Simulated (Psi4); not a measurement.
# One shape, several levels: doublet AlH3O+

We compute a comparison of 3 runs (UHF/STO-3G, UB3LYP/6-31G*, UHSE06/cc-pVTZ) of doublet AlH3O+. 

The calculation is run with Psi4 1.11.

**1. The system as given**

The species is AlH3O+ (5 atoms), meant as a doublet with charge +1. As SMILES of the parent species, `[H][Al]([H])[OH]`. Geometry: a GFN2-xTB relaxation, a rough one for these elements and not checked as a minimum. This is one conformer, not always the lowest. That shape belongs to the parent species and isn't relaxed for this state.

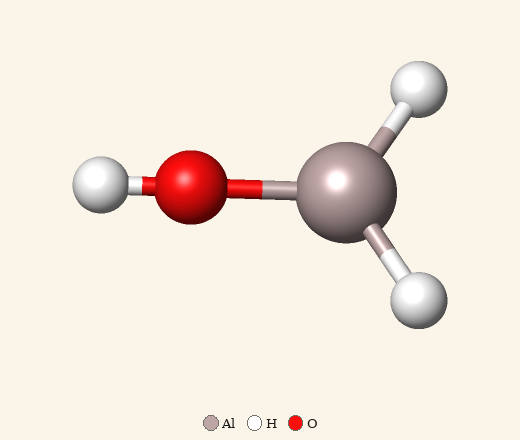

The structure, seen from a chosen angle (aluminium light grey, hydrogen white, oxygen red).

**2. The energy at UHF/STO-3G (run 1)**

Input file job.in:

```
memory 1600 mb

molecule mol {
  1 2
  Al
  H 1 r2
  H 1 r3 2 a3
  O 1 r4 3 a4 2 d4
  H 4 r5 3 a5 1 d5

  r2 = 1.531694
  r3 = 1.531192
  a3 = 119.97083
  r4 = 1.636213
  a4 = 119.99109
  d4 = -179.99625
  r5 = 0.949073
  a5 = 151.19093
  d5 = -179.26139
  symmetry c1
}

set {
  basis STO-3G
  reference uhf
  puream true
  e_convergence 1e-09
  d_convergence 1e-08
  scf_type pk
  maxiter 200
}

energy_value, wavefunction = energy('scf', return_wfn=True)
oeprop(wavefunction, 'LOWDIN_CHARGES', 'WIBERG_LOWDIN_INDICES', 'MULLIKEN_CHARGES')
```

Started as:

```console
psi4 -i job.in -o job.out -n 1
```

job.out:

```text
[...]
  Running in c1 symmetry.
[...]
  Nuclear repulsion =   53.319658214667015
[...]
  Multiplicity = 2
[...]
  Nalpha       = 12
  Nbeta        = 11
[...]
    Number of basis functions: 17
[...]
   @UHF iter   1:  -314.24201660470527   -1.46712e+00   1.60041e-02 ADIIS/DIIS
[...]
   @UHF iter  16:  -314.38360284500754   -1.19371e-12   8.86312e-09 DIIS
[...]
   @S^2 Observed:                7.563694089E-01
[...]
    Orbital Energies [Eh]
    ---------------------
    Alpha Occupied:
       1A    -58.095378     2A    -20.769399     3A     -5.019478
       4A     -3.248436     5A     -3.245904     6A     -3.245332
       7A     -1.738633     8A     -1.077373     9A     -0.973639
      10A     -0.881529    11A     -0.695202    12A     -0.584557
    Alpha Virtual:
      13A      0.087411    14A      0.108946    15A      0.303771
      16A      0.465508    17A      0.477425
    Beta Occupied:
[...]
  @UHF Final Energy:  -314.38360284500754
   => Energetics <=
    Nuclear Repulsion Energy =             53.3196582146670153
    One-Electron Energy =                -537.5308771292616257
    Two-Electron Energy =                 169.8276160695870942
    Total Energy =                       -314.3836028450075446
  UHF NO Occupations:
  HONO-2 :   10  A 1.9991804
  HONO-1 :   11  A 1.9985950
[...]
 Multipole Moments:
 ------------------------------------------------------------------------------------
     Multipole            Electronic (a.u.)      Nuclear  (a.u.)        Total (a.u.)
 ------------------------------------------------------------------------------------
 L = 1.  Multiply by 2.5417464519 to convert [e a0] to [Debye]
 Dipole X            :          0.0001417            0.0053536            0.0054953
 Dipole Y            :         -1.3414429            0.1063599           -1.2350830
 Dipole Z            :         -0.7750686            0.0630244           -0.7120442
 Magnitude           :                                                    1.4256462
[...]
  Mulliken Charges: (a.u.)
   Center  Symbol    Alpha    Beta     Spin     Total
       1    AL     5.89534  6.01079 -0.11545  1.09387
       2     H     0.60920  0.54964  0.05956 -0.15884
       3     H     0.60909  0.54993  0.05916 -0.15902
       4     O     4.61670  3.55983  1.05687 -0.17653
       5     H     0.26967  0.32981 -0.06013  0.40052
   Total alpha = 12.00000, Total beta = 11.00000, Total charge =  1.00000
  Lowdin Charges: (a.u.)
   Center  Symbol    Alpha    Beta     Spin     Total
       1    AL     5.98216  6.07616 -0.09400  0.94169
[...]
```

Run time: 5.1 s. Hardware: 1 thread of Intel Xeon at 2.50GHz (Skylake/Cascade Lake), shared host; peak memory 0.18 GiB.

**3. Energy and forces at UB3LYP/6-31G(d) (spherical functions) (run 2)**

Input file input.json:

```json
{
  "schema_name": "qcschema_input",
  "schema_version": 1,
  "molecule": {
    "schema_name": "qcschema_molecule",
    "schema_version": 2,
    "symbols": ["Al", "H", "H", "O", "H"],
    "geometry": [0.51357087, 0.85249325, -0.20649037, 3.3995795, 0.78845043, -0.41834757, -0.90899606, 3.34294441, -0.5892355, -1.04964838, -1.73860473, 0.42832532, -1.95450594, -3.24528337, 0.78574812],
    "molecular_charge": 1,
    "molecular_multiplicity": 2,
    "fix_symmetry": "c1"
  },
  "driver": "gradient",
  "model": {
    "method": "b3lyp",
    "basis": "6-31G*"
  },
  "keywords": {
    "reference": "uks",
    "puream": true,
    "e_convergence": 1e-09,
    "d_convergence": 1e-08,
    "scf_type": "pk",
    "dft_radial_points": 99,
    "dft_spherical_points": 590,
    "maxiter": 200,
    "scf_properties": ["LOWDIN_CHARGES", "QUADRUPOLE", "MULLIKEN_CHARGES"]
  }
}
```

Started as:

```console
psi4 --qcschema input.json -n 1 --memory 1600MB
```

stdout:

```text
[...]
  Running in c1 symmetry.
[...]
  Nuclear repulsion =   53.319648531384388
[...]
  Multiplicity = 2
[...]
  Nalpha       = 12
  Nbeta        = 11
[...]
    Number of basis functions: 38
[...]
   @UKS iter   1:  -318.87678040586280    3.70600e-02   1.90931e-02 DIIS/ADIIS
[...]
   @UKS iter  13:  -319.09713971076201   -1.93268e-12   8.26423e-09 DIIS
[...]
   @S^2 Observed:                7.632278861E-01
[...]
  @UKS Final Energy:  -319.09713971076201
   => Energetics <=
    Nuclear Repulsion Energy =             53.3196485313843880
    One-Electron Energy =                -541.9205669427839211
    Two-Electron Energy =                 192.1972868024595016
    DFT Exchange-Correlation Energy =     -22.6935081018219691
    Empirical Dispersion Energy =           0.0000000000000000
    VV10 Nonlocal Energy =                  0.0000000000000000
    Total Energy =                       -319.0971397107620078
[...]
 Multipole Moments:
 ------------------------------------------------------------------------------------
     Multipole            Electronic (a.u.)      Nuclear  (a.u.)        Total (a.u.)
 ------------------------------------------------------------------------------------
 L = 1.  Multiply by 2.5417464519 to convert [e a0] to [Debye]
 Dipole X            :          0.1154073            0.0632259            0.1786332
 Dipole Y            :          0.1900153            0.1018853            0.2919005
 Dipole Z            :         -0.0458219           -0.0305793           -0.0764012
 Magnitude           :                                                    0.3506464
 L = 2.  Multiply by 1.3450342976 to convert [e a0^2] to [Debye ang]
 Quadrupole XX       :        -37.6932987           28.3881053           -9.3051933
 Quadrupole XY       :        -23.5827427           26.1800861            2.5973434
[...]
  -Total Gradient:
     Atom            X                  Y                   Z
    ------   -----------------  -----------------  -----------------
       1        0.001748292105     0.003071489191    -0.000718840988
       2       -0.027499812624     0.000949084726     0.001937760791
       3        0.013910982284    -0.023702437730     0.003600009321
       4        0.001738777839     0.002900635306    -0.000813238991
       5        0.010103202110     0.016783616270    -0.004006307276
[...]
```

The result, in JSON:

```text
{
 "driver": "gradient",
 "model": {
  "method": "b3lyp",
  "basis": "6-31G*"
 },
 "success": true,
 "return_result": [0.0017482921052240884, 0.0030714891913074874, -0.0007188409879420894, -0.027499812624153533, 0.000949084725801025, 0.0019377607914195603, 0.01391098228356416, -0.023702437730192497, 0.0036000093214006643, 0.0017387778391393174, 0.0029006353057044187, -0.0008132389905208016, 0.010103202109706277, 0.016783616269918783, -0.004006307276285571],
 "properties": {
  "calcinfo_nbasis": 38,
  "calcinfo_nmo": 38,
  "calcinfo_nalpha": 12,
  "calcinfo_nbeta": 11,
  "calcinfo_natom": 5,
  "nuclear_repulsion_energy": 53.31964853138439,
  "return_energy": -319.097139710762,
  "return_gradient": [0.0017482921052240884, 0.0030714891913074874, -0.0007188409879420894, -0.027499812624153533, 0.000949084725801025, 0.0019377607914195603, 0.01391098228356416, -0.023702437730192497, 0.0036000093214006643, 0.0017387778391393174, 0.0029006353057044187, -0.0008132389905208016, 0.010103202109706277, 0.016783616269918783, -0.004006307276285571],
  "scf_one_electron_energy": -541.9205669427839,
  "scf_two_electron_energy": 192.1972868024595,
  "scf_xc_energy": -22.69350810182197,
  "scf_dipole_moment": [0.1786331831252173, 0.29190053757472334, -0.07640119937933812],
  "scf_total_energy": -319.097139710762,
  "scf_total_gradient": [0.0017482921052240884, 0.0030714891913074874, -0.0007188409879420894, -0.027499812624153533, 0.000949084725801025, 0.0019377607914195603, 0.01391098228356416, -0.023702437730192497, 0.0036000093214006643, 0.0017387778391393174, 0.0029006353057044187, -0.0008132389905208016, 0.010103202109706277, 0.016783616269918783, -0.004006307276285571],
  "scf_iterations": 13
 }
}
```

It took 28 s on 1 thread of Intel Xeon at 2.50GHz (Skylake/Cascade Lake), shared host; peak memory 0.52 GiB.

**4. Energy and forces at UHSE06/cc-pVTZ (run 3)**

Input file alh3o.in:

```
memory 1.6 GB

molecule {
  1 2
  Al     0.271770     0.451120    -0.109270
  H      1.798980     0.417230    -0.221380
  H     -0.481020     1.769010    -0.311810
  O     -0.555450    -0.920030     0.226660
  H     -1.034280    -1.717330     0.415800
  symmetry c1
  no_reorient
  no_com
}

set {
  basis                cc-pVTZ
  reference            uks
  puream               true
  e_convergence        1e-09
  d_convergence        1e-08
  scf_type             pk
  dft_radial_points    99
  dft_spherical_points 590
  maxiter              200
}

e, wfn = gradient('hse06', return_wfn=True)
print_variables()
```

Started as:

```console
psi4 alh3o.in alh3o.out -n 1
```

alh3o.out:

```text
[...]
  Running in c1 symmetry.
[...]
  Nuclear repulsion =   53.319648554988760
[...]
  Multiplicity = 2
[...]
  Nalpha       = 12
  Nbeta        = 11
[...]
    Number of basis functions: 106
[...]
   @UKS iter   1:  -318.73516769427562    3.39270e-02   7.44024e-03 ADIIS/DIIS
[...]
   @UKS iter  14:  -318.96241705234570   -6.30962e-12   7.17589e-09 DIIS
[...]
   @S^2 Observed:                7.654417034E-01
[...]
  @UKS Final Energy:  -318.96241705234570
   => Energetics <=
    Nuclear Repulsion Energy =             53.3196485549887598
    One-Electron Energy =                -542.2027882568978612
    Two-Electron Energy =                 191.4070815887452852
    DFT Exchange-Correlation Energy =     -21.4863589391819083
    Empirical Dispersion Energy =           0.0000000000000000
    VV10 Nonlocal Energy =                  0.0000000000000000
    Total Energy =                       -318.9624170523457565
[...]
 Multipole Moments:
 ------------------------------------------------------------------------------------
     Multipole            Electronic (a.u.)      Nuclear  (a.u.)        Total (a.u.)
 ------------------------------------------------------------------------------------
 L = 1.  Multiply by 2.5417464519 to convert [e a0] to [Debye]
 Dipole X            :          1.3839332           -1.1846882            0.1992450
 Dipole Y            :          2.2675405           -1.9403141            0.3272265
 Dipole Z            :         -0.6028915            0.5203928           -0.0824987
 Magnitude           :                                                    0.3918951
[...]
  -Total Gradient:
     Atom            X                  Y                   Z
    ------   -----------------  -----------------  -----------------
       1        0.009532990531     0.015967017330    -0.003873062603
       2       -0.027726955273    -0.000063012105     0.002156873887
       3        0.013115107292    -0.024372673924     0.003795638408
       4       -0.000386771461    -0.000602362307     0.000082640933
       5        0.005460883584     0.009063228714    -0.002160095040
[...]
```

Run time: 3.3 min. Hardware: 1 thread of Intel Xeon at 2.50GHz (Skylake/Cascade Lake), shared host; peak memory 0.95 GiB.

**5. All runs side by side**

```tsv
run	level	task	energy (Eh)	HOMO energy (eV)	LUMO energy (eV)	⟨S²⟩	wall time
1	UHF/STO-3G	energy	-314.383603	-15.78	-3.10	0.756	5.1 s
2	UB3LYP/6-31G* (spherical functions)	gradient	-319.097140	-15.78	-13.10	0.763	28 s
3	UHSE06/cc-pVTZ	gradient	-318.962417	-15.52	-13.26	0.765	3.3 min
```

**6. Outcome**

```
                                 quantity          value
                      run 3: total energy  -318.96242 Eh
run 3: HOMO energy (highest over α and β)      -15.52 eV
 run 3: LUMO energy (lowest over α and β)      -13.26 eV
                              run 3: ⟨S²⟩          0.765
          run 3: largest force on an atom     1.437 eV/Å
```

What this shows: Totals of different functionals can't be ranked against each other. In run 1 the basis is minimal, so dipoles, gaps and forces are rough. All runs together took 3.9 min, the longest 3.3 min.
